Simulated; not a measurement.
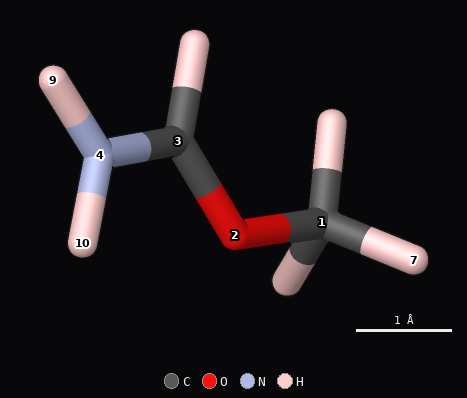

**Figure 1.** The structure as given in the input (stick view, seen at a tilt; atoms are numbered from 1 in the order of the input).

# Geometry relaxation, with input and output: C2H6NO (charge +1)

- system: C2H6NO, charge +1, SMILES CO[CH+]N
- method: RKS PBE0/6-31G*

It belongs to a series of runs on one base structure; here: end point A relaxed. Figures and captions count atoms from 1; the log counts them from 0 in places.

**The program's output**
```
The last accepted step is kept in [file] (removed where the run ends without a failure and the disk answers)
Engine: dft, aarch64-unknown-linux-gnu
Functional definition: PBE0
  parameter a = 0.25
  parameter kappa = 0.804
  parameter beta = 0.06672455060314922
  exchange = (1 - a)*pbe_x(kappa = kappa, mu = beta*pi^2/3) + a*exact_x
  correlation = pbe_c(beta = beta)
832 factors; integrals over basis functions are off by at most 3.6e-4 eV
mean field evaluation 1: about -5686.4731 eV, gradient 6.7e1 eV
mean field evaluation 2: about -5682.7819 eV, gradient 8.1e1 eV
mean field evaluation 4: about -5695.1758 eV, gradient 3.5e0 eV
mean field evaluation 8: about -5695.1973 eV, gradient 1.7e-1 eV
mean field -5695.19733654 eV, -209.2946417744 hartree, gradient 4.3e-5 eV, S^2 0.000000; 0 other end points of the search recorded, 0 dependent functions left out
the calculation of the forces begins
reference -5695.19735177 eV, -209.2946423340 hartree; 16, 16 occupied and 56, 56 virtual orbitals, 832 factors
relax step   1: F+E_penalty+E_count = -5695.19733654 eV  Δ(F+E_penalty+E_count) = +0.000e0 eV  max|allowed force component| = 7.896e-1 eV/Å  Δτ_max = 0.0000 Å  (25 SCF iters, accepted)
these checks for a lower state are left out or cut short: starts, cluster_reference, orbital_swaps, neighbouring_geometries, increment
832 factors; integrals over basis functions are off by at most 3.7e-4 eV
mean field evaluation 16: about -5695.2098 eV, gradient 9.8e-1 eV
mean field -5695.21070750 eV, -209.2951331480 hartree, gradient 9.0e-5 eV, S^2 0.000000; 0 other end points of the search recorded, 0 dependent functions left out
the calculation of the forces begins
reference -5695.21072272 eV, -209.2951337075 hartree; 16, 16 occupied and 56, 56 virtual orbitals, 832 factors
relax step   2: F+E_penalty+E_count = -5695.21070750 eV  Δ(F+E_penalty+E_count) = -1.337e-2 eV  max|allowed force component| = 4.856e-1 eV/Å  Δτ_max = 0.0145 Å  (25 SCF iters, accepted)
these checks for a lower state are left out or cut short: starts, cluster_reference, orbital_swaps, neighbouring_geometries, increment
832 factors; integrals over basis functions are off by at most 3.7e-4 eV
mean field -5695.21622484 eV, -209.2953359066 hartree, gradient 1.6e-5 eV, S^2 0.000000; 0 other end points of the search recorded, 0 dependent functions left out
the calculation of the forces begins
reference -5695.21624009 eV, -209.2953364671 hartree; 16, 16 occupied and 56, 56 virtual orbitals, 832 factors
relax step   3: F+E_penalty+E_count = -5695.21622484 eV  Δ(F+E_penalty+E_count) = -5.517e-3 eV  max|allowed force component| = 1.335e-1 eV/Å  Δτ_max = 0.0144 Å  (27 SCF iters, accepted)
these checks for a lower state are left out or cut short: starts, cluster_reference, orbital_swaps, neighbouring_geometries, increment
832 factors; integrals over basis functions are off by at most 3.7e-4 eV
mean field evaluation 32: about -5695.2166 eV, gradient 9.1e-5 eV
mean field -5695.21662988 eV, -209.2953507915 hartree, gradient 1.7e-5 eV, S^2 0.000000; 0 other end points of the search recorded, 0 dependent functions left out
the calculation of the forces begins
reference -5695.21664511 eV, -209.2953513512 hartree; 16, 16 occupied and 56, 56 virtual orbitals, 832 factors
relax step   4: F+E_penalty+E_count = -5695.21662988 eV  Δ(F+E_penalty+E_count) = -4.050e-4 eV  max|allowed force component| = 6.929e-2 eV/Å  Δτ_max = 0.0099 Å  (28 SCF iters, accepted)
these checks for a lower state are left out or cut short: starts, cluster_reference, orbital_swaps, neighbouring_geometries, increment
832 factors; integrals over basis functions are off by at most 3.7e-4 eV
mean field -5695.21681243 eV, -209.2953575001 hartree, gradient 1.8e-5 eV, S^2 0.000000; 0 other end points of the search recorded, 0 dependent functions left out
the calculation of the forces begins
reference -5695.21682766 eV, -209.2953580598 hartree; 16, 16 occupied and 56, 56 virtual orbitals, 832 factors
relax step   5: F+E_penalty+E_count = -5695.21681243 eV  Δ(F+E_penalty+E_count) = -1.825e-4 eV  max|allowed force component| = 2.078e-2 eV/Å  Δτ_max = 0.0042 Å  (22 SCF iters, accepted)
these checks for a lower state are left out or cut short: starts, cluster_reference, orbital_swaps, neighbouring_geometries, increment
832 factors; integrals over basis functions are off by at most 3.7e-4 eV
mean field -5695.21683772 eV, -209.2953584295 hartree, gradient 3.4e-5 eV, S^2 0.000000; 0 other end points of the search recorded, 0 dependent functions left out
the calculation of the forces begins
reference -5695.21685295 eV, -209.2953589891 hartree; 16, 16 occupied and 56, 56 virtual orbitals, 832 factors
relax step   6: F+E_penalty+E_count = -5695.21683772 eV  Δ(F+E_penalty+E_count) = -2.529e-5 eV  max|allowed force component| = 1.553e-3 eV/Å  Δτ_max = 0.0015 Å  (20 SCF iters, accepted)
```

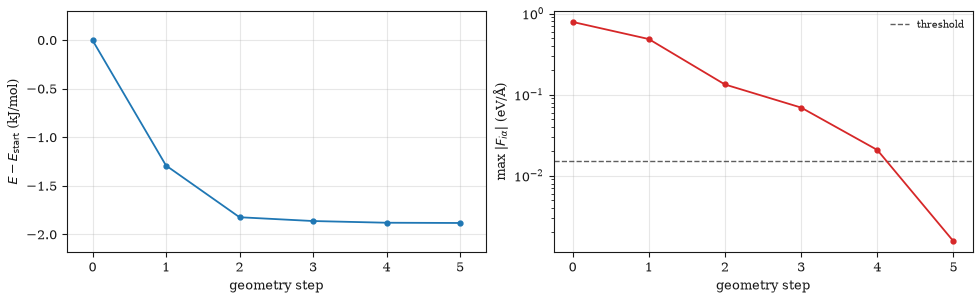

**Figure 2.** Progress of the relaxation, step by step (the first geometry is step 0 here and step 1 in the log).

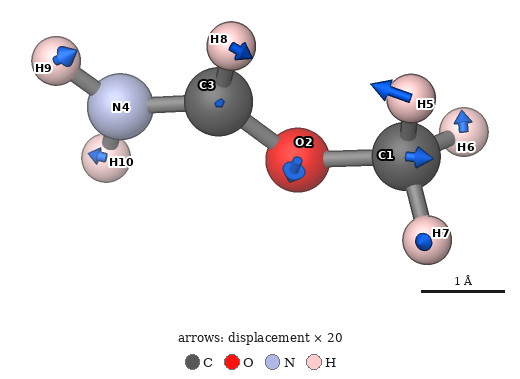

**Figure 3.** The starting structure with the displacements as blue arrows, magnified 20 times (ball-and-stick view, seen at a tilt). The two geometries are laid on each other by the best rigid fit. H5 moves most after the best rigid fit: 0.026 Å. Largest moves by element: H 0.026 Å, O 0.022 Å, C 0.018 Å, N 0.004 Å. Among the contacts that change: C1–O2 1.427 → 1.456 Å, O2–C3 1.269 → 1.274 Å. Among the angles that change: H6–C1–H7 108.7° → 110.9°. Over 5 geometry steps the energy falls by 1.88 kJ/mol. Largest force component: 0.79 eV/Å at the start, 0.0016 eV/Å at the end. (Atoms are counted from 1 in the order of the input.)

```
832 factors; integrals over basis functions are off by at most 3.7e-4 eV
mean field -5695.21683772 eV, -209.2953584295 hartree, gradient 3.4e-5 eV, S^2 0.000000; 1 other end points of the search recorded, 0 dependent functions left out
the calculation of the forces begins
reference -5695.21685295 eV, -209.2953589891 hartree; 16, 16 occupied and 56, 56 virtual orbitals, 832 factors
Total energy: -5695.21685295 eV, -209.2953589891 hartree
Atom 0 at    -0.082595     1.179342     1.173678 Å, force     0.000310     0.000674     0.000315 eV/Å
Atom 1 at     0.227407     0.586444    -0.119279 Å, force    -0.000392    -0.001553    -0.000365 eV/Å
Atom 2 at    -0.058948    -0.631626    -0.359249 Å, force    -0.000209     0.000905     0.001250 eV/Å
Atom 3 at     0.222846    -1.150633    -1.516632 Å, force     0.000416     0.000827    -0.000356 eV/Å
Atom 4 at    -0.563714     0.445578     1.823927 Å, force     0.000459    -0.000049    -0.000504 eV/Å
Atom 5 at    -0.741957     2.022907     0.973399 Å, force     0.000315    -0.000191    -0.000001 eV/Å
Atom 6 at     0.865212     1.516862     1.591132 Å, force    -0.000641     0.000132     0.000149 eV/Å
Atom 7 at    -0.541331    -1.253587     0.396540 Å, force    -0.000254    -0.000446    -0.000156 eV/Å
Atom 8 at     0.000860    -2.117760    -1.721752 Å, force    -0.000095    -0.000120     0.000266 eV/Å
Atom 9 at     0.672230    -0.597527    -2.241773 Å, force     0.000091    -0.000180    -0.000596 eV/Å
Dipole moment:    -0.101187    -0.513497    -0.152018 e Å
```

**Trajectory as extended XYZ (Å, eV, eV/Å), 6 frames, from step=1 to step=6**
```
10
Properties=species:S:1:pos:R:3:forces:R:3 step=1 energy=-5695.19734
C    -0.0802    1.1695    1.1590   -0.1284   0.5662   0.7896
O     0.2166    0.5754   -0.1035    0.2769   0.0640  -0.6767
C    -0.0610   -0.6357   -0.3593   -0.2563  -0.5700   0.2194
N     0.2210   -1.1541   -1.5167    0.1442   0.3202  -0.1033
H    -0.5627    0.4671    1.8394   -0.0339  -0.1515  -0.0427
H    -0.7291    2.0278    0.9759   -0.0333  -0.0910  -0.1127
H     0.8587    1.5264    1.5853    0.0513  -0.1098  -0.0809
H    -0.5437   -1.2685    0.3915    0.0333   0.0741  -0.0356
H     0.0084   -2.1181   -1.7389   -0.0499  -0.0668   0.0721
H     0.6721   -0.5897   -2.2327   -0.0039  -0.0355  -0.0291
10
Properties=species:S:1:pos:R:3:forces:R:3 step=2 energy=-5695.21071
C    -0.0804    1.1752    1.1645   -0.1081   0.2529   0.4856
O     0.2207    0.5798   -0.1082    0.1726  -0.0185  -0.4579
C    -0.0604   -0.6351   -0.3571   -0.1331  -0.2517   0.1151
N     0.2220   -1.1516   -1.5151    0.0775   0.1523  -0.0724
H    -0.5630    0.4558    1.8303   -0.0005  -0.0308  -0.0250
H    -0.7364    2.0250    0.9712    0.0059  -0.0465  -0.0363
H     0.8644    1.5205    1.5863   -0.0028  -0.0418  -0.0397
H    -0.5439   -1.2625    0.3950    0.0157   0.0269  -0.0071
H     0.0057   -2.1170   -1.7324   -0.0247  -0.0198   0.0477
H     0.6713   -0.5901   -2.2344   -0.0026  -0.0231  -0.0100
10
Properties=species:S:1:pos:R:3:forces:R:3 step=3 energy=-5695.21623
C    -0.0827    1.1804    1.1744    0.0036  -0.0341  -0.0397
O     0.2260    0.5829   -0.1213   -0.0205   0.1335   0.1220
C    -0.0616   -0.6338   -0.3612    0.0270  -0.0503   0.0356
N     0.2225   -1.1517   -1.5183   -0.0064  -0.0173  -0.0234
H    -0.5652    0.4514    1.8293    0.0057  -0.0222  -0.0333
H    -0.7401    2.0254    0.9751   -0.0058  -0.0003  -0.0307
H     0.8647    1.5178    1.5922    0.0225  -0.0095  -0.0215
H    -0.5392   -1.2566    0.3970   -0.0188  -0.0036  -0.0155
H     0.0025   -2.1189   -1.7258   -0.0016   0.0053   0.0061
H     0.6731   -0.5969   -2.2415   -0.0056  -0.0016   0.0003
10
Properties=species:S:1:pos:R:3:forces:R:3 step=4 energy=-5695.21663
C    -0.0826    1.1797    1.1741    0.0063  -0.0200  -0.0231
O     0.2281    0.5864   -0.1187    0.0033  -0.0561  -0.0034
C    -0.0566   -0.6331   -0.3572   -0.0374   0.0693  -0.0293
N     0.2233   -1.1504   -1.5158    0.0054  -0.0134   0.0092
H    -0.5629    0.4442    1.8231    0.0010   0.0140   0.0090
H    -0.7428    2.0218    0.9714   -0.0016   0.0064   0.0137
H     0.8658    1.5173    1.5897   -0.0057   0.0083   0.0150
H    -0.5444   -1.2530    0.3968    0.0228  -0.0084   0.0062
H     0.0006   -2.1170   -1.7226    0.0019   0.0009   0.0015
H     0.6713   -0.5959   -2.2408    0.0040  -0.0011   0.0012
10
Properties=species:S:1:pos:R:3:forces:R:3 step=5 energy=-5695.21681
C    -0.0825    1.1794    1.1735   -0.0034  -0.0008   0.0029
O     0.2267    0.5862   -0.1190   -0.0036  -0.0135  -0.0157
C    -0.0602   -0.6319   -0.3590    0.0208   0.0042   0.0070
N     0.2226   -1.1505   -1.5164   -0.0026   0.0020  -0.0026
H    -0.5640    0.4457    1.8235    0.0003   0.0046   0.0033
H    -0.7414    2.0233    0.9726    0.0005   0.0007   0.0055
H     0.8657    1.5162    1.5905   -0.0025   0.0016   0.0029
H    -0.5408   -1.2544    0.3975   -0.0065   0.0020  -0.0047
H     0.0016   -2.1176   -1.7225   -0.0017   0.0001   0.0027
H     0.6723   -0.5965   -2.2407   -0.0013  -0.0011  -0.0013
10
Properties=species:S:1:pos:R:3:forces:R:3 step=6 energy=-5695.21684
C    -0.0826    1.1793    1.1737    0.0003   0.0007   0.0003
O     0.2274    0.5864   -0.1193   -0.0004  -0.0016  -0.0004
C    -0.0589   -0.6316   -0.3592   -0.0002   0.0009   0.0013
N     0.2228   -1.1506   -1.5166    0.0004   0.0008  -0.0004
H    -0.5637    0.4456    1.8239    0.0005   0.0000  -0.0005
H    -0.7420    2.0229    0.9734    0.0003  -0.0002   0.0000
H     0.8652    1.5169    1.5911   -0.0006   0.0001   0.0001
H    -0.5413   -1.2536    0.3965   -0.0003  -0.0004  -0.0002
H     0.0009   -2.1178   -1.7218   -0.0001  -0.0001   0.0003
H     0.6722   -0.5975   -2.2418    0.0001  -0.0002  -0.0006
```

The run was set up as follows.

**The input**
```yaml
crystal:
  periodic: [false, false, false]
  atoms:
    - { symbol: C, position_ang: [-0.08022, 1.16953, 1.159] }
    - { symbol: O, position_ang: [0.21657, 0.57536, -0.1035] }
    - { symbol: C, position_ang: [-0.061, -0.63568, -0.35932] }
    - { symbol: "N", position_ang: [0.22099, -1.15411, -1.51671] }
    - { symbol: H, position_ang: [-0.56269, 0.46708, 1.83938] }
    - { symbol: H, position_ang: [-0.72908, 2.02775, 0.97594] }
    - { symbol: H, position_ang: [0.85866, 1.52637, 1.58534] }
    - { symbol: H, position_ang: [-0.54368, -1.2685, 0.39146] }
    - { symbol: H, position_ang: [0.00836, -2.11805, -1.73893] }
    - { symbol: H, position_ang: [0.6721, -0.58975, -2.23267] }
total_charge: 1
basis:
  gaussian: { orbitals: "6-31G*" }
hamiltonian:
  xc: pbe0
relax:
  f_tol: 0.015
  max_steps: 40
```

Launch command:
```bash
dft run input.yaml --threads 1 --pin off --max-ram 2048MiB --backend cpu --events-out ev --progress --plain --runs-dir out
```

**Key numbers**

| quantity | value |
| --- | --- |
| outcome | converged |
| total energy | −5695.2169 eV |
| mean-field energy | −5695.2169 eV |
| largest force (length of the vector) at the end | 0.002 eV/Å |
| hardware | 1 thread of Arm Neoverse N1, 98 GiB of memory available, shared host |
| wall time | 31 s |
| peak memory | 0.14 GiB |
